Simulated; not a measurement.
# Ba on the Hf(0001) surface

Ba atoms on one face of a Hf(0001) slab of four planes, one for every nine atoms of the outermost plane. The atoms were relaxed with PBE. Deeper planes are drawn paler.

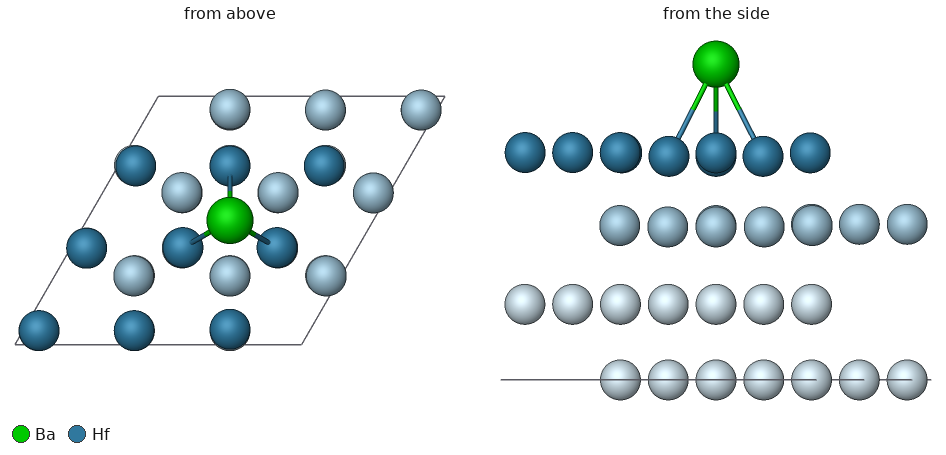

Each Ba sits in a hollow between three atoms, 3.01 Å above the outermost plane of Hf, with Ba–Hf distances of 3.58 Å. No atom of the second plane lies below it, which makes it the fcc hollow. Whether another site would be lower in energy isn't told by this run.

Measured cost: 36 min on 4 threads of Arm Neoverse V1, shared host (relaxation of atoms, PBE, BaHf36, 37 atoms, k-mesh 4×4×1, cutoff 420 eV).
